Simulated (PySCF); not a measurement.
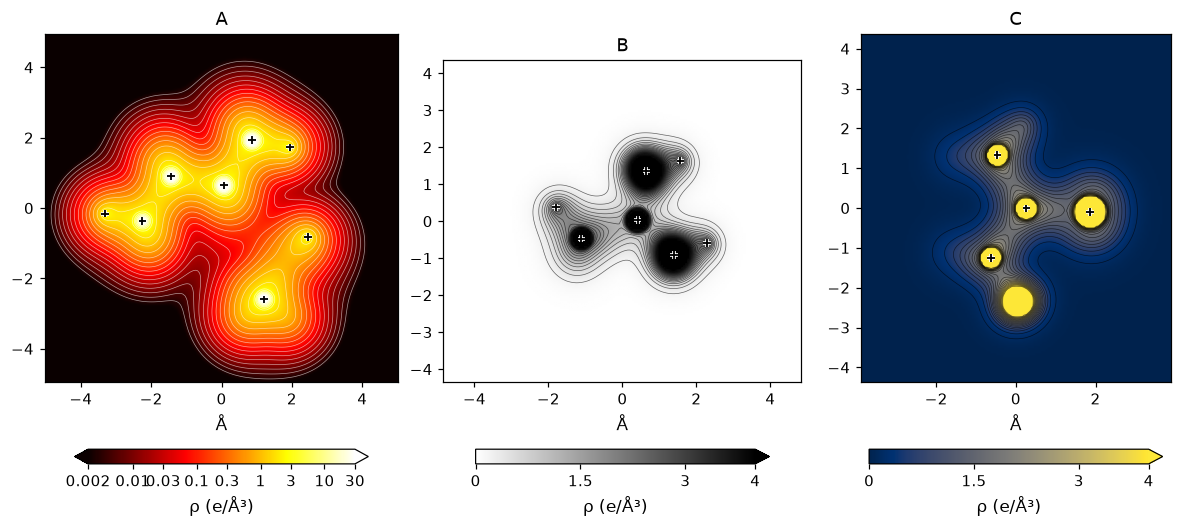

The total electron density of 3 systems, each on a plane through atoms (crosses mark nuclei in the plane).

Theory: PySCF, PBE0/def2-SVPD, SCF density, gas phase.

System 1: C6H14S (SMILES CCS[C@H](C)CC), the plane of atoms C4, C5 and H15. Geometry: GFN2-xTB.

| atom | x (Å) | y (Å) | z (Å) |
| --- | --- | --- | --- |
| C | -2.2062 | -1.3675 | -0.4165 |
| C | -2.0935 | 0.1132 | -0.7272 |
| S | -0.4201 | 0.5829 | -1.2849 |
| C | 0.4666 | 0.6712 | 0.3309 |
| C | 0.4529 | 2.1058 | 0.8342 |
| C | 1.8841 | 0.1343 | 0.1597 |
| C | 1.9047 | -1.3593 | -0.1374 |
| H | -3.2243 | -1.6114 | -0.1184 |
| H | -1.9490 | -1.9546 | -1.2947 |
| H | -1.5350 | -1.6495 | 0.3925 |
| H | -2.7492 | 0.3865 | -1.5529 |
| H | -2.3400 | 0.7286 | 0.1381 |
| H | -0.0920 | 0.0271 | 1.0143 |
| H | 0.9122 | 2.1667 | 1.8195 |
| H | -0.5670 | 2.4788 | 0.9055 |
| H | 1.0048 | 2.7470 | 0.1507 |
| H | 2.3696 | 0.6768 | -0.6540 |
| H | 2.4440 | 0.3339 | 1.0775 |
| H | 1.3377 | -1.5682 | -1.0413 |
| H | 2.9249 | -1.7053 | -0.2823 |
| H | 1.4659 | -1.9199 | 0.6862 |

System 2: C4H12BNO2, the plane of atoms B6, O8 and H20. Geometry: GFN2-xTB.

```json
{"atom": "C", "x (Å)": "-1.4670", "y (Å)": "-0.7232", "z (Å)": "0.4784"}
{"atom": "N", "x (Å)": "-0.8279", "y (Å)": "0.4244", "z (Å)": "-0.1312"}
{"atom": "C", "x (Å)": "-1.7923", "y (Å)": "1.4658", "z (Å)": "-0.4145"}
{"atom": "C", "x (Å)": "-0.0798", "y (Å)": "0.0740", "z (Å)": "-1.3286"}
{"atom": "C", "x (Å)": "1.0934", "y (Å)": "-0.8716", "z (Å)": "-1.0406"}
{"atom": "B", "x (Å)": "1.9449", "y (Å)": "-0.3663", "z (Å)": "0.2150"}
{"atom": "O", "x (Å)": "2.6486", "y (Å)": "0.7834", "z (Å)": "0.0955"}
{"atom": "O", "x (Å)": "1.9329", "y (Å)": "-1.1205", "z (Å)": "1.3415"}
{"atom": "H", "x (Å)": "-2.0288", "y (Å)": "-0.3923", "z (Å)": "1.3511"}
{"atom": "H", "x (Å)": "-2.1597", "y (Å)": "-1.2367", "z (Å)": "-0.2091"}
{"atom": "H", "x (Å)": "-0.7038", "y (Å)": "-1.4240", "z (Å)": "0.8059"}
{"atom": "H", "x (Å)": "-2.5562", "y (Å)": "1.1548", "z (Å)": "-1.1468"}
{"atom": "H", "x (Å)": "-1.2731", "y (Å)": "2.3393", "z (Å)": "-0.8073"}
{"atom": "H", "x (Å)": "-2.2955", "y (Å)": "1.7485", "z (Å)": "0.5094"}
{"atom": "H", "x (Å)": "0.3255", "y (Å)": "1.0053", "z (Å)": "-1.7308"}
{"atom": "H", "x (Å)": "-0.7405", "y (Å)": "-0.3748", "z (Å)": "-2.0954"}
{"atom": "H", "x (Å)": "1.7142", "y (Å)": "-0.9007", "z (Å)": "-1.9364"}
{"atom": "H", "x (Å)": "0.7254", "y (Å)": "-1.8821", "z (Å)": "-0.8708"}
{"atom": "H", "x (Å)": "3.1125", "y (Å)": "1.0957", "z (Å)": "0.8735"}
{"atom": "H", "x (Å)": "2.4222", "y (Å)": "-0.7884", "z (Å)": "2.0960"}
```

System 3: C3HF5S (SMILES FC(F)C(=S)C(F)(F)F), the plane of atoms C2, C4 and C6. Geometry: PBE0-D3(BJ)/def2-SVP.

```xyz
10

F    -1.4308    0.7213    1.0334
C    -1.2534    0.3317   -0.2412
F    -1.0889    1.4310   -0.9985
C    -0.0161   -0.5451   -0.3637
S    -0.0093   -1.8653   -1.2768
C     1.2119   -0.0761    0.4167
F     2.3114   -0.7041    0.0374
F     1.3931    1.2307    0.2406
F     1.0305   -0.3019    1.7158
H    -2.1431   -0.2196   -0.5868
```

### Match each panel to its system.

Panel A is system 1, C6H14S: the plane holds C and H. C–C (1.52 Å): ρ is about 1.7 e/Å³ halfway. Panel B is system 2, C4H12BNO2: the plane holds C, B, O and H. B–O (1.35 Å): ρ at the midpoint is about 2.1 e/Å³. Panel C is system 3, C3HF5S: the plane holds C and S. C–C (1.52 Å): ρ at the midpoint is about 1.8 e/Å³.

Run times: 3 timed runs behind this (TDDFT PBE0/def2-SVPD; inputs of 10 to 21 atoms) took 40 s to 1.9 min of wall time each, on one thread of Intel Xeon 6975P-C or Intel Xeon Platinum 8488C (where recorded). Some hosts were shared, so the times are rough.
